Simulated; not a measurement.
Single-point calculation of WO

System: WO (Pm-3m, 2 atoms in the cell).
Method: DFT PBE, scalar-relativistic, plane waves, PAW, spin-polarised.

The structure was built on a prototype by a generator; it need not be a known phase.

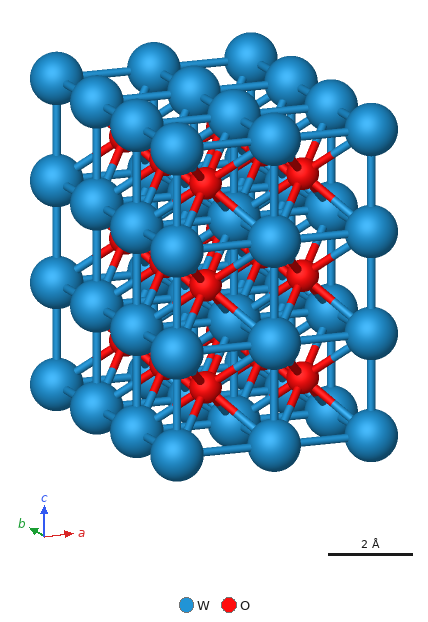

Fig. 1: The structure as given in the input (ball-and-stick view of the cell of the calculation, repeated 2 × 3 × 3, seen slightly off an axis). Near neighbours in the crystal (not all of them lie inside the picture): W has 8 O at 2.18 Å and 6 W at 2.52 Å; O has 8 W at 2.18 Å.

### Key numbers

| quantity | value |
| --- | --- |
| outcome | converged |
| space group (tolerance 0.01 Å) | Pm-3m (221) |
| electrons treated | 20 |
| free energy | −10946.4959 eV |
| Fermi energy | 29.926 eV |
| gap on the k-point mesh | none (metallic) |
| net moment of the cell | 0.00 μB |
| integrated absolute moment | 0.00 μB |
| pressure | 166.26 GPa |
| largest force (length of the vector) | under 0.001 eV/Å |
| hardware | 1 thread of Arm Neoverse N1, 60 GiB of memory available, shared host |
| wall time | 5.2 s |
| peak memory | 0.26 GiB |

The program warns: some starting moments were not kept. Spin–orbit coupling is left out, which matters for W. The cell is under a pressure of 166 GPa at this level, so it is not at its equilibrium volume.

### The input
```yaml
crystal:
  lattice:
    - [2.5211083403, 0.0, 0.0]
    - [0.0, 2.5211083403, 0.0]
    - [0.0, 0.0, 2.5211083403]
  atoms:
    - { symbol: W, position: [0.0, 0.0, 0.0], spin: 1.0 }
    - { symbol: O, position: [0.5, 0.5, 0.5] }
basis:
  ecutwfc: 420
kpoints:
  mp_grid: { grid: [8, 8, 8] }
hamiltonian:
  xc: pbe
scf:
  occupations: { method: gaussian, width: 0.1 }
  lower_state_search: "off"
output:
  forces: true
  stress: true
  eigenvalues: true
  populations: true
magnetization:
  spin_polarized: true
```

Run as:
```bash
dft run input.yaml --threads 1 --pin off --max-ram 2560MiB --backend cpu --events-out ev --progress --plain --runs-dir out
```

### Log
```
Engine: dft, aarch64-unknown-linux-gnu
Pseudopotentials: kind: paw
Pseudopotential: W, paw, valence charge 14, recommended cutoff 420 eV (normal), W.paw
Pseudopotential: O, paw, valence charge 6, recommended cutoff 420 eV (normal), O.paw
Functional definition: PBE
  parameter kappa = 0.804
  parameter beta = 0.06672455060314922
  exchange = pbe_x(kappa = kappa, mu = beta*pi^2/3)
  correlation = pbe_c(beta = beta)
Crystal: 2 atoms, lattice volume = 16.024 Å³
Basis set: ecut = 420 eV, 305 PW (Γ), exchange–correlation on 36×36×36 points (8 copies of the dense FFT grid, shifted against one another)
Bands: 15, of which v1, the nominal top of the filled ones, is band 10 counted from 1 (9 counted from 0)
Symmetry: 48 space group operations
Space group: Pm-3m (ITA 221), of the structure as read, at distance tolerance 2.5e-5 Å
Magnetic group: BNS 221.92 (UNI 1594), of the structure as read, at distance tolerance 2.5e-5 Å
k-points: 35 of 512
Non-local potential: W, projectors of the file, l = 0: 3, l = 1: 2, l = 2: 2, l = 3: 1
Non-local potential: O, projectors of the file, l = 0: 2, l = 1: 2, l = 2: 1
PAW form: soft (Blöchl's): semilocal exchange-correlation on the pseudo side does not see the compensation charge
PAW one-centre angular grid: W, 590 points (default); XC on 64 Gauss nodes
PAW one-centre angular grid: O, 110 points (default); XC on 64 Gauss nodes
Initial density: superposition of atomic densities (chi_scale 0.1, normalization cell, long waves kept (reshape's long-wave potential 0.00 eV rms))
Starting moments: Σ|m| = 1 μB on 1 of 2 sites
Initial wavefunctions: pseudopotential atomic-orbital guess
Functional: x = pbe(κ = 0.804, μ = 0.2195149727645171), c = pbe(β = 0.06672455060314922)
SCF iter   1: F=—  HF=-10946.629353 eV  |F-HF|=—  |Δ(HF+E_count)|=         —  Δρ=6.98e-2 (↑4.04e-2 ↓6.98e-2)  dr2=1.03e0  dr2_m=2.14e-1  M=0.402 μB ∫|m|=0.402 μB  β_m=0.30  ethr=3.10e-3  ⟨swp⟩=5.1  Hψ=4812  notcnv=0
preconditioner: auto → none  [metal: Δε(μ)=0.051 eV  Ē_g=15.349 eV  σ=0.100 eV  W_gap=0.28  n_scr=6 (ndim 8)  ℏωp=32.1 eV  f_vac=0.000  D(μ)=1.41/eV (n_scr^D=18)  sad-step TF]
SCF iter   2: F=—  HF=-10946.529301 eV  |F-HF|=—  |Δ(HF+E_count)|=   1.00e-1  Δρ=4.75e-2 (↑2.70e-2 ↓4.75e-2)  dr2=3.89e-1  dr2_m=1.09e-1  M=0.399 μB ∫|m|=0.399 μB  β_m=0.30  ethr=3.10e-3  ⟨swp⟩=2.0  Hψ=1855  notcnv=0  defer=24
SCF iter   3: F=—  HF=-10946.478646 eV  |F-HF|=—  |Δ(HF+E_count)|=   5.07e-2  Δρ=2.55e-2 (↑2.02e-2 ↓2.55e-2)  dr2=4.41e-2  dr2_m=5.88e-2  M=0.380 μB ∫|m|=0.380 μB  β_m=0.30  ethr=1.95e-3  ⟨swp⟩=2.3  Hψ=1400  notcnv=0  defer=54
SCF iter   4: F=—  HF=-10946.479072 eV  |F-HF|=—  |Δ(HF+E_count)|=   4.25e-4  Δρ=1.60e-2 (↑1.60e-2 ↓1.46e-2)  dr2=9.25e-4  dr2_m=3.39e-2  M=0.348 μB ∫|m|=0.348 μB  β_m=0.30  ethr=2.20e-4  ⟨swp⟩=2.7  Hψ=2095  notcnv=0  defer=56
SCF iter   5: F=—  HF=-10946.484505 eV  |F-HF|=—  |Δ(HF+E_count)|=   5.43e-3  Δρ=1.21e-2 (↑1.21e-2 ↓1.11e-2)  dr2=2.98e-4  dr2_m=1.96e-2  M=0.324 μB ∫|m|=0.324 μB  β_m=0.30  ethr=4.63e-6  ⟨swp⟩=1.6  Hψ=1356  notcnv=0  defer=56
SCF iter   6: F=—  HF=-10946.487901 eV  |F-HF|=—  |Δ(HF+E_count)|=   3.40e-3  Δρ=8.89e-3 (↑8.86e-3 ↓8.89e-3)  dr2=5.78e-6  dr2_m=1.16e-2  M=0.302 μB ∫|m|=0.302 μB  β_m=0.30  ethr=1.49e-6  ⟨swp⟩=2.1  Hψ=1522  notcnv=0  defer=56
SCF iter   7: F=—  HF=-10946.489951 eV  |F-HF|=—  |Δ(HF+E_count)|=   2.05e-3  Δρ=6.98e-3 (↑6.98e-3 ↓6.91e-3)  dr2=3.78e-6  dr2_m=7.08e-3  M=0.283 μB ∫|m|=0.283 μB  β_m=0.30  ethr=2.89e-8  ⟨swp⟩=2.2  Hψ=1727  notcnv=0  defer=57
Mixer restart at iter 7: flushing history
spin-set hold released at iteration 7 (site moments contracting): the magnetisation degrees of freedom join the quasi-Newton model from the next iteration; the mixer history was flushed
SCF iter   8: F=—  HF=-10946.491307 eV  |F-HF|=—  |Δ(HF+E_count)|=   1.36e-3  Δρ=5.55e-3 (↑5.55e-3 ↓5.49e-3)  dr2=1.98e-6  dr2_m=4.47e-3  M=0.265 μB ∫|m|=0.265 μB  β_m=0.58  ethr=1.89e-8  ⟨swp⟩=2.1  Hψ=1698  notcnv=0  defer=57
SCF iter   9: F=—  HF=-10946.494411 eV  |F-HF|=—  |Δ(HF+E_count)|=   3.10e-3  Δρ=1.65e-3 (↑1.65e-3 ↓1.64e-3)  dr2=5.02e-6  dr2_m=3.98e-4  M=0.188 μB ∫|m|=0.188 μB  β_m=0.82  ethr=9.88e-9  ⟨swp⟩=3.1  Hψ=2077  notcnv=0  defer=57
SCF iter  10: F=—  HF=-10946.495377 eV  |F-HF|=—  |Δ(HF+E_count)|=   9.65e-4  Δρ=9.70e-4 (↑9.70e-4 ↓9.47e-4)  dr2=1.51e-4  dr2_m=9.44e-5  M=0.127 μB ∫|m|=0.127 μB  β_m=0.87  ethr=9.88e-9  ⟨swp⟩=3.0  Hψ=2302  notcnv=0  defer=57
SCF iter  11: F=—  HF=-10946.495720 eV  |F-HF|=—  |Δ(HF+E_count)|=   3.44e-4  Δρ=1.24e-3 (↑1.18e-3 ↓1.24e-3)  dr2=6.28e-4  dr2_m=4.77e-5  M=0.100 μB ∫|m|=0.100 μB  β_m=0.55  ethr=9.88e-9  ⟨swp⟩=3.1  Hψ=2190  notcnv=0  defer=57  recentre
SCF iter  12: F=—  HF=-10946.495756 eV  |F-HF|=—  |Δ(HF+E_count)|=   3.57e-5  Δρ=3.44e-4 (↑3.44e-4 ↓3.17e-4)  dr2=2.81e-7  dr2_m=1.59e-5  M=0.059 μB ∫|m|=0.059 μB  β_m=0.81  ethr=9.88e-9  ⟨swp⟩=3.0  Hψ=2207  notcnv=0  defer=57
SCF iter  13: F=—  HF=-10946.495849 eV  |F-HF|=—  |Δ(HF+E_count)|=   9.27e-5  Δρ=7.57e-5 (↑5.63e-5 ↓7.57e-5)  dr2=3.04e-7  dr2_m=5.87e-7  M=-0.013 μB ∫|m|=0.013 μB  β_m=0.88  ethr=1.41e-9  ⟨swp⟩=3.8  Hψ=2538  notcnv=0  defer=57
SCF iter  14: F=—  HF=-10946.495850 eV  |F-HF|=—  |Δ(HF+E_count)|=   1.57e-6  Δρ=5.21e-5 (↑5.21e-5 ↓4.88e-5)  dr2=8.05e-9  dr2_m=3.71e-7  M=-0.011 μB ∫|m|=0.011 μB  β_m=0.89  ethr=5.00e-10  ⟨swp⟩=5.5  Hψ=5100  notcnv=0
iter 15 did not close the SCF: its close was put off for a magnetic moment that had not settled (scf_convergence_deferred on its scf_iter line)
SCF iter  15: F=-10946.495853 eV  HF=-10946.495853 eV  |F-HF|=3.65e-8  |Δ(HF+E_count)|=   2.38e-6  Δρ=1.91e-5 (↑1.86e-5 ↓1.91e-5)  dr2=3.15e-9  dr2_m=5.11e-8  M=-0.004 μB ∫|m|=0.004 μB  β_m=0.94  ethr=4.02e-11  ⟨swp⟩=5.9  Hψ=4926  notcnv=0
iter 16 did not close the SCF: its close was put off for a magnetic moment that had not settled (scf_convergence_deferred on its scf_iter line)
SCF iter  16: F=-10946.495853 eV  HF=-10946.495853 eV  |F-HF|=1.46e-9  |Δ(HF+E_count)|=   3.48e-7  Δρ=3.76e-6 (↑3.76e-6 ↓3.60e-6)  dr2=5.22e-11  dr2_m=1.95e-9  M=-0.001 μB ∫|m|=0.001 μB  β_m=0.97  ethr=1.58e-11  ⟨swp⟩=2.5  Hψ=4241  notcnv=0
iter 17 did not close the SCF: its close was put off for a magnetic moment that had not settled (scf_convergence_deferred on its scf_iter line)
SCF iter  17: F=-10946.495853 eV  HF=-10946.495853 eV  |F-HF|=3.64e-11  |Δ(HF+E_count)|=   1.32e-8  Δρ=5.79e-7 (↑5.67e-7 ↓5.79e-7)  dr2=1.33e-12  dr2_m=4.79e-11  M=-0.000 μB ∫|m|=0.000 μB  β_m=0.99  ethr=1.00e-12  ⟨swp⟩=1.0  Hψ=3637  notcnv=0
SCF iter  18: F=-10946.495853 eV  HF=-10946.495853 eV  |F-HF|=3.64e-12  |Δ(HF+E_count)|=  3.42e-10  Δρ=1.17e-8 (↑1.17e-8 ↓7.85e-9)  dr2=5.64e-15  dr2_m=1.23e-14  M=0.000 μB ∫|m|=0.000 μB  ethr=1.00e-12  ⟨swp⟩=1.0  Hψ=3020  notcnv=0
WARN: the starting moments were not kept: the SCF closed with an absolute magnetisation of 9.4e-8 μB, where they sum to 1 μB in size (1 site). That is at most 0.1 of that sum. Measured as dr2_m measures the in/out step, that magnetisation stands 4.1e-15 eV from none, at or under the dr2_threshold of 1.0e-7 eV: it is no larger than a step whose dr2_m would equal this threshold. The system may hold no moment; this SCF shows only that its start led to no more than that. To try another start: raise the starting moments (crystal.atoms[].spin, magnetization.per_species, magnetization.initial_magnetization, or on a non-collinear deck that types none of these the spinor_matrix: blocks that start its atoms; where the total moment is fixed, keep their sum and leave initial_magnetization as it is; typed ones take the place of any that the run laid by itself, positive ones on a crystal's lanthanoids without a Hubbard term where scf.initial_density.shell_occupations: [] is typed) or, if the notice of its spin-set hold's release reads "site moments contracting" or "site moments show no strong build", lengthen the hold (scf.mixing.spin_hold: { on: { confirm: 4 } }). Each may lead to a state that holds a moment. A second SCF, from the converged charge density, with the starting moments and any scf.initial_density.shell_occupations laid on it anew, would have followed, and was not run: the deck does not ask for one (magnetization.retry_lost_moments is false, the default). To let it run, set magnetization.retry_lost_moments: true and run the deck again, where that key's refused combinations let it; where memory then withholds it, that run's warning says so.
SCF 1 converged in 18 iterations: F = -10946.495853 eV  dr2 = 5.64e-15
  greatest PAW one-centre occupation: 0.999 electrons in one spin orbital (limit 2), on the W atom at site 0 (counted from 0), in its partial waves of l = 0
```

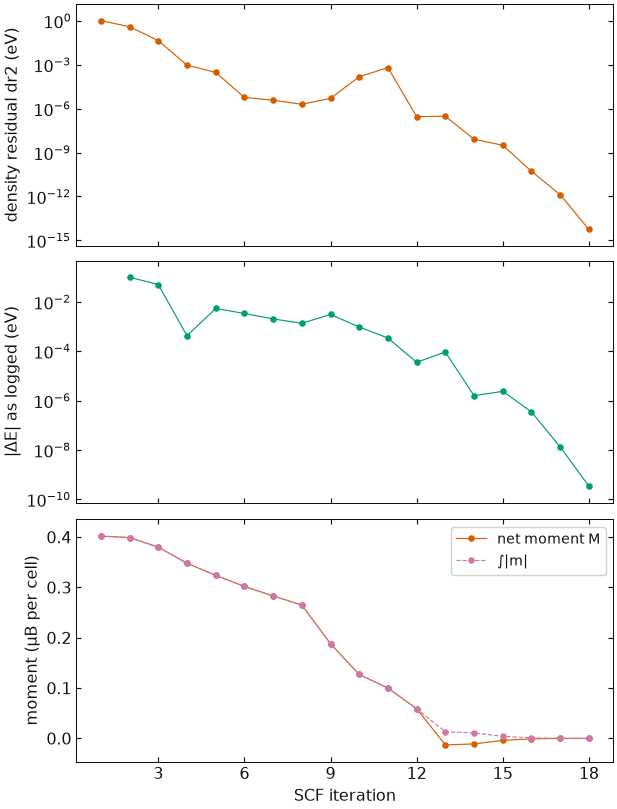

Fig. 2: Convergence of the self-consistent field: density residual dr2, size of the energy change and magnetic moment against the SCF iteration. The residual falls unevenly and jumps up by a factor of two or more 3 times on the way down. The net moment goes from 0.4 to 0.0 μB per cell, and ∫|m| falls to zero.

```
SCF converged after 18 iterations
Magnetization: 0.0000 μB (10.0000 up, 10.0000 down)
Absolute magnetization: 0.0000 μB (∫|ρ↑−ρ↓|, with the PAW one-centre terms)
Spin contamination: 0.0000 ħ² per cell (⟨S²⟩ above its minimum at these occupations)
Per-site moments (μB) at R_I (Å): [(9.425350436784235e-9, 0.9006293457119573), (1.774560644717854e-8, 0.9006293457119573)]
Free energy (F): -10946.495853 eV
Harris-Foulkes:  -10946.495853 eV  (|F-HF|=3.64e-12)
Internal energy: -10946.482650 eV  (E = F + TS)
E sigma→0 (E₀):  -10946.489252 eV
Entropy (-TS):   -0.013203 eV (-6.601 meV/atom)
Fermi energy:    29.925839 eV
--- Per-component energies (eV) ---
  E_band       = 88.305272
  E_kinetic    = 655.055658
  E_local      = -525.435187  (includes V_loc(G=0)·N_el)
  E_nonlocal   = 54.289272
  E_hartree    = 205.856708
  E_xc         = -347.807567
  E_vxc        = -342.627361  (∫ρ·V_xc dr)
  E_paw        = -8723.843463  (= ΣΔE_a)
  E_vpaw       = -164.692830  (= ΣTr[D̂ρ^β])
  E_aug_tail   = 0.002306  (compensation charges beyond the density's cutoff)
  E_ewald      = -2264.600376
  E_smearing   = -0.013203  (= −TS)
  E_closure    = 0.000000  (closes the sum)
  Σ components = -10946.495853   (vs F -10946.495853, Δ=0.00e0)
--- Forces (eV/Å), atoms counted from 1 ---
  atom   1  W     -0.00000000     0.00000000     0.00000000
  atom   2  O      0.00000000     0.00000000     0.00000000
  max |Σ_I F_I| component: 1.42e-29 eV/Å
--- Stress (GPa, compression-positive) ---
      166.258274      -0.000000       0.000000
        0.000000     166.258274       0.000000
        0.000000      -0.000000     166.258274
  P = ⅓ Tr σ = 166.2583 GPa (1662.583 kbar)
--- Band table (eV; the first three rows and the last of 70) ---
  k-point 0 ↑: bands = ["-45.3606", "-9.0089", "-9.0089", "-9.0089", "3.8834", "22.1764", "22.1764", "22.4268", "22.4268", "22.4268", "29.7896", "33.1478", "33.1478", "33.1478", "48.7454"]
  k-point 1 ↑: bands = ["-45.3342", "-9.3897", "-8.9758", "-8.9758", "4.2489", "20.5486", "22.1654", "22.1654", "22.3663", "24.0164", "30.7951", "33.0921", "33.0921", "33.2540", "45.6051"]
  k-point 2 ↑: bands = ["-45.2703", "-10.2318", "-8.8950", "-8.8950", "5.1320", "18.3266", "21.5388", "21.5388", "22.8643", "26.8887", "32.8591", "33.0713", "33.0713", "33.5207", "41.9488"]
  k-point 34 ↓: bands = ["-44.8374", "-10.4299", "-10.4299", "-10.4299", "7.1798", "15.9765", "15.9765", "15.9765", "33.5866", "33.5866", "33.5866", "37.4407", "37.4407", "39.4989", "39.4989"]
--- Löwdin populations: 2 sites ---
  site symbol       q [e]    m [muB]
     0      W     13.3773     0.0000
     1      O      6.5357     0.0000
  spilling = 0.004347 (of n_electrons = 20.000000)
```

### File populations.tsv
```
# site	symbol	l	j	q_up	q_dn
# orbitals = lowdin
# n_electrons = 20.000000
# spilling = 0.004347
0	W	0_5S	-	0.969132	0.969132
0	W	0_6S	-	0.230203	0.230203
0	W	1_5P	-	2.982452	2.982452
0	W	2_5D	-	2.506880	2.506880
1	O	0_2S	-	0.890749	0.890749
1	O	1_2P	-	2.377114	2.377114
```
